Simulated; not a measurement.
# Stretching the linear Zr chain, part 2 of 3

Does stretching change the magnetism or the channel count of the linear Zr chain?

DFT LDA, plane waves, PAW; relaxation of a chain's period (the session's first sound run).

So far, absolute moment (μB): step 2 (relaxing the period) 0.388.

## Step 3: At a set period, period over the relaxed period 0.88, k-mesh 1×1×38

This step: DFT LDA, plane waves, PAW; channels and complex bands of a perfect chain.

The period is set to 0.88 times the relaxed one: shorter bonds widen the bands.

The cell differs from the one that the last finished run ended in (c 2.457 → 2.162 Å).

File input.yaml:

```yaml
crystal:
  lattice:
    - [7.5, 0.0, 0.0]
    - [0.0, 7.5, 0.0]
    - [0.0, 0.0, 2.1621409257]
  atoms:
    - { symbol: Zr, position: [0.5, 0.5, 0.0], spin: 0.16 }
magnetization:
  spin_polarized: true
kpoints:
  mp_grid: { grid: [1, 1, 38] }
scf:
  occupations: { method: fermi_dirac, width: 0.05 }
hamiltonian:
  xc: lda
output:
  transmission:
    e_range: [-2, 2]
    de: 0.035
    kmesh: [1, 1]
    reduced_basis: true
    leads: [[0, 0]]
  stress: true
```

Launch:

```
dft run input.yaml --threads 4 --pin off --max-ram 8192MiB --backend cpu --events-out ev --progress --plain --runs-dir out
```

Numbers of over 12 decimals in the logs are rounded to 6 here.

The log of the run:

```text
[...]
Crystal: 1 atoms, lattice volume = 121.620 Å³
Basis set: ecut = 420 eV, 2383 PW (Γ)
Bands: 11, of which v1, the nominal top of the filled ones, is band 6 counted from 1 (5 counted from 0)
Symmetry: 16 space group operations
[...]
k-points: 20 of 38
[...]
Starting moments: Σ|m| = 0.16 μB on 1 of 1 site
[...]
SCF iter   1: F=—  HF=-4071.227331 eV  |F-HF|=—  |Δ(HF+E_count)|=         —  Δρ=2.09e-2 (↑1.97e-2 ↓2.09e-2)  dr2=4.25e0  dr2_m=5.56e-4  M=0.137 μB ∫|m|=0.137 μB  β_m=0.30  ethr=3.10e-3  ⟨swp⟩=6.3  Hψ=2902  notcnv=0
[...]
SCF iter  11: F=-4072.927215 eV  HF=-4072.927215 eV  |F-HF|=1.18e-11  |Δ(HF+E_count)|=  1.00e-10  Δρ=5.95e-8 (↑5.52e-8 ↓5.95e-8)  dr2=1.88e-11  dr2_m=8.14e-13  M=0.000 μB ∫|m|=0.000 μB  ethr=2.10e-12  ⟨swp⟩=3.2  Hψ=1713  notcnv=0
SCF 1 converged in 11 iterations: F = -4072.927215 eV  dr2 = 1.88e-11
[...]
WARN: the starting moments were not kept: the SCF closed with an absolute magnetisation of 4.5e-6 μB, where they sum to 0.16 μB in size (1 site). That is at most 0.1 of that sum. Measured as dr2_m measures the in/out step, that magnetisation stands 2.5e-12 eV from none, at or under the dr2_threshold of 1.0e-7 eV: it is no larger than a step whose dr2_m would equal this threshold. The system may hold no moment; this S [...]
transmission: 6 of 36 steps passed
transmission: 9 of 36 steps passed
[...]
transmission: 36 of 36 steps passed
SCF converged after 11 iterations
Magnetization: 0.0000 μB (6.0000 up, 6.0000 down)
Absolute magnetization: 0.0000 μB (∫|ρ↑−ρ↓|, with the PAW one-centre terms)
[...]
Per-site moments (μB) at R_I (Å): [(1.4216979464518525e-6, 0.891883)]
Free energy (F): -4072.927215 eV
[...]
Internal energy: -4072.908468 eV  (E = F + TS)
E sigma→0 (E₀):  -4072.917842 eV
Entropy (-TS):   -0.018747 eV (-18.747 meV/atom)
Fermi energy:    -0.646105 eV
[...]
--- Stress (GPa, compression-positive) ---
       -0.537973       0.000000       0.000000
        0.000000      -0.537973       0.000000
        0.000000       0.000000      12.153885
  P = ⅓ Tr σ = 3.6926 GPa (36.926 kbar)
--- Band table (eV; the first three rows and the last of 40) ---
  k-point 0 ↑: bands = [... 2 lower, -27.9182, -22.9685, -3.0028, -1.9490, -0.9641, -0.8815, 1.2470, 1.2470, ... 1 higher]
  k-point 1 ↑: bands = [... 2 lower, -27.9092, -23.0500, -2.9329, -1.8818, -0.9461, -0.8637, 1.2557, 1.2557, ... 1 higher]
  k-point 2 ↑: bands = [... 2 lower, -27.8825, -23.2882, -2.7510, -1.6595, -0.8921, -0.8105, 1.2793, 1.2793, ... 1 higher]
  k-point 19 ↓: bands = [... 2 lower, -26.4188, -26.4188, -3.5742, -3.5742, 3.0283, 3.0354, 4.1527, 5.8619, ... 1 higher]
--- Transmission ---
  basis      : 497 plane waves across, 3 finite elements along
  points     : 1, standing for a mesh of 1 x 1
  filling    : by the input's occupations and mesh, since the crystals that have channels conduct as metals do. If one of these is a semiconductor, that mesh has misplaced its level
  energies   : 115 from -2.000000 to 1.990000 eV about the Fermi level, 0.035000 eV apart; the leads are filled to 0.000000 eV, and channels, transmission and decay are at -0.005000 eV
  crystal 0  : Zr1, at the sites [0, 0], period 2.1621 Å: whole cells are its period
    offset         : up to 0.0000 Å between an atom of the period and one for which it stands
    filled         : 14.0 meV over the level at which it is neutral
    channels       : 6.000000e0 up, 6.000000e0 down
    conductance    : 8.2645e14 S/m² at 300 K; may be off by some 0.0 % by where its bands' edges are placed, 0.0 % from the distance to neutral
```

Wall time 10 s (4 threads of Intel Xeon 6975P-C (Granite Rapids), shared host); peak memory 0.56 GiB.

The column dr2 measures how far the density is from self-consistency, as an energy; F and HF (Harris–Foulkes) agree once it is small.

This step gave:

```yaml
energy_at_zero_smearing: -4072.9178 eV
channels_at_the_energy_nearest_the_fermi_level_spin_up: 6
channels_at_the_energy_nearest_the_fermi_level_spin_down: 6
conductance_of_the_lead_as_this_run_defines_it: 6.000 G₀
band_gap: 0 eV
```

Open channels of the lead against energy, zero at the Fermi level:

```tsv
energy (eV)	spin up	spin down
-2.000	3	3
-1.790	3	3
-1.615	3	3
-1.405	3	3
-1.195	4	4
-0.985	4	4
-0.810	4	4
-0.600	4	4
-0.390	4	4
-0.215	6	6
-0.005	6	6
0.205	6	6
0.415	6	6
0.590	6	6
0.800	6	6
1.010	6	6
1.185	6	6
1.395	6	6
1.605	6	6
1.815	6	6
```

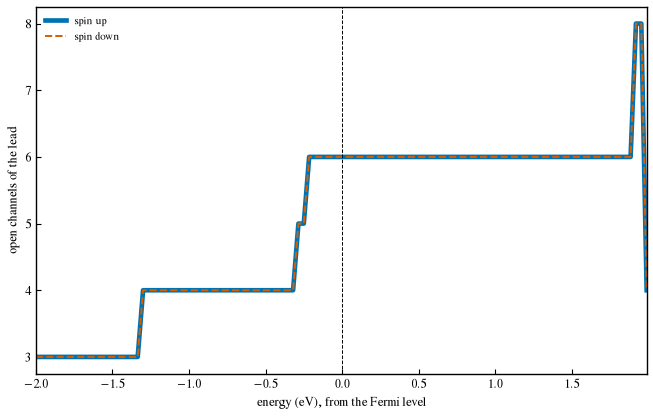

Open channels of the lead against energy.

At the computed energy nearest the Fermi level there are 6 spin-up and 6 spin-down channels, and the thermal average gives 6.00 G₀.

## Step 4: At a set period, period over the relaxed period 0.92, k-mesh 1×1×36

The period is set to 0.92 times the relaxed one: shorter bonds widen the bands.

The cell differs from the one that the last finished run ended in (c 2.162 → 2.260 Å).

Changes to input.yaml since step 3:

```diff
@@ -4,3 +4,3 @@
     - [0.0, 7.5, 0.0]
-    - [0.0, 0.0, 2.1621409257]
+    - [0.0, 0.0, 2.2604200587]
   atoms:
@@ -10,3 +10,3 @@
 kpoints:
-  mp_grid: { grid: [1, 1, 38] }
+  mp_grid: { grid: [1, 1, 36] }
 scf:
```

The log of the run:

```text
[...]
Crystal: 1 atoms, lattice volume = 127.149 Å³
Basis set: ecut = 420 eV, 2495 PW (Γ)
Bands: 11, of which v1, the nominal top of the filled ones, is band 6 counted from 1 (5 counted from 0)
Symmetry: 16 space group operations
[...]
k-points: 19 of 36
[...]
Starting moments: Σ|m| = 0.16 μB on 1 of 1 site
[...]
--- Transmission ---
  basis      : 497 plane waves across, 3 finite elements along
  points     : 1, standing for a mesh of 1 x 1
[...]
crystal 0  : Zr1, at the sites [0, 0], period 2.2604 Å: whole cells are its period
[...]
filled         : 5.5 meV under the level at which it is neutral
    channels       : 6.000000e0 up, 6.000000e0 down
[...]
[key lines of the parts left out:]
SCF converged after 14 iterations
Magnetization: 0.0001 μB (6.0000 up, 6.0000 down)
Free energy (F): -4073.256136 eV
Fermi energy:    -0.693371 eV
P = ⅓ Tr σ = 1.9488 GPa (19.488 kbar)
```

Elapsed: 9.6 s, on 4 threads; peak memory 0.53 GiB; 32 s of CPU time.

At the computed energy nearest the Fermi level there are 6 spin-up and 6 spin-down channels, and the thermal average gives 5.99 G₀.

## Step 5: The chain at a fixed length, period over the relaxed period 0.96, k-mesh 1×1×34

The period is set to 0.96 times the relaxed one: shorter bonds widen the bands.

The cell differs from the one that the last finished run ended in (c 2.260 → 2.359 Å).

Changes to input.yaml since step 4:

```diff
@@ -4,3 +4,3 @@
     - [0.0, 7.5, 0.0]
-    - [0.0, 0.0, 2.2604200587]
+    - [0.0, 0.0, 2.3586991917]
   atoms:
@@ -10,3 +10,3 @@
 kpoints:
-  mp_grid: { grid: [1, 1, 36] }
+  mp_grid: { grid: [1, 1, 34] }
 scf:
```

The log of the run:

```text
[...]
Crystal: 1 atoms, lattice volume = 132.677 Å³
Basis set: ecut = 420 eV, 2583 PW (Γ)
Bands: 11, of which v1, the nominal top of the filled ones, is band 6 counted from 1 (5 counted from 0)
Symmetry: 16 space group operations
[...]
k-points: 18 of 34
[...]
Starting moments: Σ|m| = 0.16 μB on 1 of 1 site
[...]
--- Transmission ---
  basis      : 497 plane waves across, 3 finite elements along
  points     : 1, standing for a mesh of 1 x 1
[...]
crystal 0  : Zr1, at the sites [0, 0], period 2.3587 Å: whole cells are its period
[...]
filled         : 8.8 meV under the level at which it is neutral
    channels       : 6.000000e0 up, 5.000000e0 down
[...]
[key lines of the parts left out:]
SCF converged after 13 iterations
Magnetization: 0.5623 μB (6.2811 up, 5.7189 down)
Free energy (F): -4073.417416 eV
Fermi energy:    -0.733158 eV
P = ⅓ Tr σ = 0.6428 GPa (6.428 kbar)
```

It took 9.5 s on 4 threads; peak memory 0.56 GiB; 31 s of CPU time.

At the computed energy nearest the Fermi level there are 6 spin-up and 5 spin-down channels, and the thermal average gives 5.31 G₀.

For the conductance of the lead as this run defines it, step 3 gave 6.00 G₀; this run, with period over the relaxed period 0.96 and k-mesh 1×1×34, gives 5.31 G₀ (-11 %).

## Step 6: The chain at a fixed length, period over the relaxed period 1, k-mesh 1×1×33

The period is set to 1.0 times the relaxed one, as the point of reference.

Changes to input.yaml since step 5:

```diff
@@ -4,3 +4,3 @@
     - [0.0, 7.5, 0.0]
-    - [0.0, 0.0, 2.3586991917]
+    - [0.0, 0.0, 2.4569783247]
   atoms:
@@ -10,3 +10,3 @@
 kpoints:
-  mp_grid: { grid: [1, 1, 34] }
+  mp_grid: { grid: [1, 1, 33] }
 scf:
```

The log of the run:

```text
[...]
Crystal: 1 atoms, lattice volume = 138.205 Å³
Basis set: ecut = 420 eV, 2681 PW (Γ)
Bands: 11, of which v1, the nominal top of the filled ones, is band 6 counted from 1 (5 counted from 0)
Symmetry: 16 space group operations
[...]
k-points: 17 of 33
[...]
Starting moments: Σ|m| = 0.16 μB on 1 of 1 site
[...]
--- Transmission ---
  basis      : 497 plane waves across, 4 finite elements along
  points     : 1, standing for a mesh of 1 x 1
[...]
crystal 0  : Zr1, at the sites [0, 0], period 2.4570 Å: whole cells are its period
[...]
filled         : 6.6 meV under the level at which it is neutral
    channels       : 6.000000e0 up, 4.000000e0 down
[...]
[key lines of the parts left out:]
SCF converged after 13 iterations
Magnetization: 0.5989 μB (6.2994 up, 5.7006 down)
Free energy (F): -4073.471107 eV
Fermi energy:    -0.791196 eV
P = ⅓ Tr σ = -0.2684 GPa (-2.684 kbar)
```

Wall time 12 s (4 threads); peak memory 0.6 GiB; 41 s of CPU time.

Table of open channels of the lead by energy, zero at the Fermi level:

```tsv
energy (eV)	spin up	spin down
-2.000	1	1
-1.790	3	1
-1.615	3	3
-1.405	4	3
-1.195	4	4
-0.985	4	4
-0.810	4	4
-0.600	4	4
-0.390	4	4
-0.215	5	4
-0.005	6	4
0.205	6	6
0.415	6	6
0.590	6	6
0.800	6	6
1.010	6	6
1.185	6	6
1.395	6	6
1.605	4	6
1.815	4	4
```

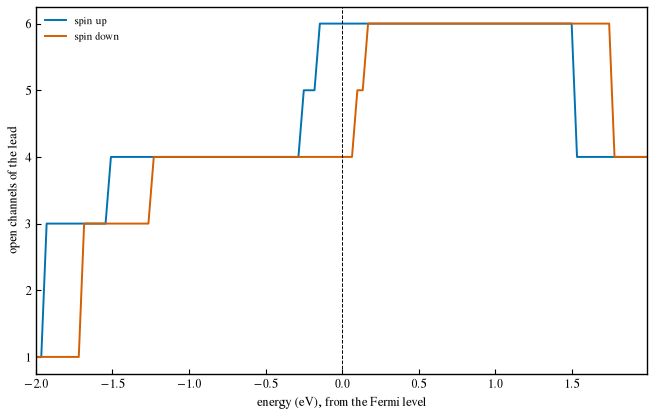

Open channels of the lead, plotted against energy.

At the computed energy nearest the Fermi level there are 6 spin-up and 4 spin-down channels, and the thermal average gives 5.03 G₀.

## Step 7: The chain at a fixed length, period over the relaxed period 1.04, k-mesh 1×1×32

The period is set to 1.04 times the relaxed one: longer bonds narrow the bands.

The cell differs from the one that the last finished run ended in (c 2.457 → 2.555 Å).

Changes to input.yaml since step 6:

```diff
@@ -4,3 +4,3 @@
     - [0.0, 7.5, 0.0]
-    - [0.0, 0.0, 2.4569783247]
+    - [0.0, 0.0, 2.5552574577]
   atoms:
@@ -10,3 +10,3 @@
 kpoints:
-  mp_grid: { grid: [1, 1, 33] }
+  mp_grid: { grid: [1, 1, 32] }
 scf:
```

The log of the run:

```text
[...]
Crystal: 1 atoms, lattice volume = 143.733 Å³
Basis set: ecut = 420 eV, 2817 PW (Γ)
Bands: 11, of which v1, the nominal top of the filled ones, is band 6 counted from 1 (5 counted from 0)
Symmetry: 16 space group operations
[...]
k-points: 17 of 32
[...]
Starting moments: Σ|m| = 0.16 μB on 1 of 1 site
[...]
--- Transmission ---
  basis      : 497 plane waves across, 4 finite elements along
  points     : 1, standing for a mesh of 1 x 1
[...]
crystal 0  : Zr1, at the sites [0, 0], period 2.5553 Å: whole cells are its period
[...]
filled         : 10.1 meV under the level at which it is neutral
    channels       : 6.000000e0 up, 4.000000e0 down
[...]
[key lines of the parts left out:]
SCF converged after 12 iterations
Magnetization: 0.4416 μB (6.2208 up, 5.7792 down)
Free energy (F): -4073.438746 eV
Fermi energy:    -0.850861 eV
P = ⅓ Tr σ = -0.9773 GPa (-9.773 kbar)
```

Wall time 11 s (4 threads); peak memory 0.58 GiB.

At the computed energy nearest the Fermi level there are 6 spin-up and 4 spin-down channels, and the thermal average gives 5.02 G₀. The change of length costs 0.035 eV a cell and leaves an absolute moment of 0.44 μB a cell.

Between step 3 and this run (period over the relaxed period 1.04 and k-mesh 1×1×32) the value for the conductance of the lead as this run defines it moves from 6.00 G₀ to 5.02 G₀ (-16 %).

## Step 8: The chain at a fixed length, period over the relaxed period 1.08, k-mesh 1×1×31

The period is set to 1.08 times the relaxed one: longer bonds narrow the bands.

The cell differs from the one that the last finished run ended in (c 2.555 → 2.654 Å).

Changes to input.yaml since step 7:

```diff
@@ -4,3 +4,3 @@
     - [0.0, 7.5, 0.0]
-    - [0.0, 0.0, 2.5552574577]
+    - [0.0, 0.0, 2.6535365907]
   atoms:
@@ -10,3 +10,3 @@
 kpoints:
-  mp_grid: { grid: [1, 1, 32] }
+  mp_grid: { grid: [1, 1, 31] }
 scf:
```

The log of the run:

```text
[...]
Crystal: 1 atoms, lattice volume = 149.261 Å³
Basis set: ecut = 420 eV, 3009 PW (Γ)
Bands: 11, of which v1, the nominal top of the filled ones, is band 6 counted from 1 (5 counted from 0)
Symmetry: 16 space group operations
[...]
k-points: 16 of 31
[...]
Starting moments: Σ|m| = 0.16 μB on 1 of 1 site
[...]
--- Transmission ---
  basis      : 497 plane waves across, 4 finite elements along
  points     : 1, standing for a mesh of 1 x 1
[...]
crystal 0  : Zr1, at the sites [0, 0], period 2.6535 Å: whole cells are its period
[...]
filled         : 4.5 meV under the level at which it is neutral
    channels       : 6.000000e0 up, 4.000000e0 down
[...]
[key lines of the parts left out:]
SCF converged after 11 iterations
Magnetization: 0.4486 μB (6.2243 up, 5.7757 down)
Free energy (F): -4073.344342 eV
Fermi energy:    -0.922034 eV
P = ⅓ Tr σ = -1.4810 GPa (-14.810 kbar)
```

The job ended after 14 s (4 threads; peak memory 0.79 GiB).

At the computed energy nearest the Fermi level there are 6 spin-up and 4 spin-down channels, and the thermal average gives 4.95 G₀. The change of length costs 0.130 eV a cell and leaves an absolute moment of 0.45 μB a cell.

Between step 3 and this run (period over the relaxed period 1.08 and k-mesh 1×1×31) the value for the conductance of the lead as this run defines it moves from 6.00 G₀ to 4.95 G₀ (-18 %).

## Step 9: The chain at a fixed length, period over the relaxed period 1.13, k-mesh 1×1×29

The period is set to 1.13 times the relaxed one: longer bonds narrow the bands.

The cell differs from the one that the last finished run ended in (c 2.654 → 2.776 Å).

Changes to input.yaml since step 8:

```diff
@@ -4,3 +4,3 @@
     - [0.0, 7.5, 0.0]
-    - [0.0, 0.0, 2.6535365907]
+    - [0.0, 0.0, 2.7763855069]
   atoms:
@@ -10,3 +10,3 @@
 kpoints:
-  mp_grid: { grid: [1, 1, 31] }
+  mp_grid: { grid: [1, 1, 29] }
 scf:
```

The log of the run:

```text
[...]
Crystal: 1 atoms, lattice volume = 156.172 Å³
Basis set: ecut = 420 eV, 3105 PW (Γ)
Bands: 11, of which v1, the nominal top of the filled ones, is band 6 counted from 1 (5 counted from 0)
Symmetry: 16 space group operations
[...]
k-points: 15 of 29
[...]
Starting moments: Σ|m| = 0.16 μB on 1 of 1 site
[...]
--- Transmission ---
  basis      : 497 plane waves across, 4 finite elements along
  points     : 1, standing for a mesh of 1 x 1
[...]
crystal 0  : Zr1, at the sites [0, 0], period 2.7764 Å: whole cells are its period
[...]
filled         : 4.6 meV under the level at which it is neutral
    channels       : 6.000000e0 up, 4.000000e0 down
[...]
[key lines of the parts left out:]
SCF converged after 12 iterations
Magnetization: 0.5262 μB (6.2631 up, 5.7369 down)
Free energy (F): -4073.167307 eV
Fermi energy:    -1.018068 eV
P = ⅓ Tr σ = -1.8901 GPa (-18.901 kbar)
```

The job ended after 11 s (4 threads; peak memory 0.58 GiB; 36 s of CPU time).

At the computed energy nearest the Fermi level there are 6 spin-up and 4 spin-down channels, and the thermal average gives 4.87 G₀. The change of length costs 0.307 eV a cell and leaves an absolute moment of 0.53 μB a cell.

Between step 3 and this run (period over the relaxed period 1.13 and k-mesh 1×1×29) the value for the conductance of the lead as this run defines it moves from 6.00 G₀ to 4.87 G₀ (-19 %).

## Step 10: At a set period, period over the relaxed period 1.2, k-mesh 1×1×28

The period is set to 1.2 times the relaxed one: longer bonds narrow the bands.

The cell differs from the one that the last finished run ended in (c 2.776 → 2.948 Å).

Changes to input.yaml since step 9:

```diff
@@ -4,3 +4,3 @@
     - [0.0, 7.5, 0.0]
-    - [0.0, 0.0, 2.7763855069]
+    - [0.0, 0.0, 2.9483739896]
   atoms:
@@ -10,3 +10,3 @@
 kpoints:
-  mp_grid: { grid: [1, 1, 29] }
+  mp_grid: { grid: [1, 1, 28] }
 scf:
```

The log of the run:

```text
[...]
Crystal: 1 atoms, lattice volume = 165.846 Å³
Basis set: ecut = 420 eV, 3265 PW (Γ)
Bands: 11, of which v1, the nominal top of the filled ones, is band 6 counted from 1 (5 counted from 0)
Symmetry: 16 space group operations
[...]
k-points: 15 of 28
[...]
Starting moments: Σ|m| = 0.16 μB on 1 of 1 site
[...]
--- Transmission ---
  basis      : 497 plane waves across, 4 finite elements along
  points     : 1, standing for a mesh of 1 x 1
[...]
crystal 0  : Zr1, at the sites [0, 0], period 2.9484 Å: whole cells are its period
[...]
filled         : 5.0 meV under the level at which it is neutral
    channels       : 6.000000e0 up, 4.000000e0 down
[...]
[key lines of the parts left out:]
SCF converged after 11 iterations
Magnetization: 0.6330 μB (6.3165 up, 5.6835 down)
Free energy (F): -4072.852668 eV
Fermi energy:    -1.148105 eV
P = ⅓ Tr σ = -2.1797 GPa (-21.797 kbar)
```

The job ended after 7.3 s (4 threads; peak memory 0.52 GiB; 25 s of CPU time).

At the computed energy nearest the Fermi level there are 6 spin-up and 4 spin-down channels, and the thermal average gives 4.82 G₀. The change of length costs 0.623 eV a cell and leaves an absolute moment of 0.63 μB a cell.

For the conductance of the lead as this run defines it, step 3 gave 6.00 G₀; this run, with period over the relaxed period 1.2 and k-mesh 1×1×28, gives 4.82 G₀ (-20 %).

[end of part 2 of 3]

[Logs are printed without paths, hosts, clocks, repeated set-up lines and the standing remarks that a program may print on its own settings, such as how far it seeks lower states.]

[Hosts, paths, dates, database ids (printed as entryN), source tags and the programs' standing remarks are cut or masked in the printed files.]
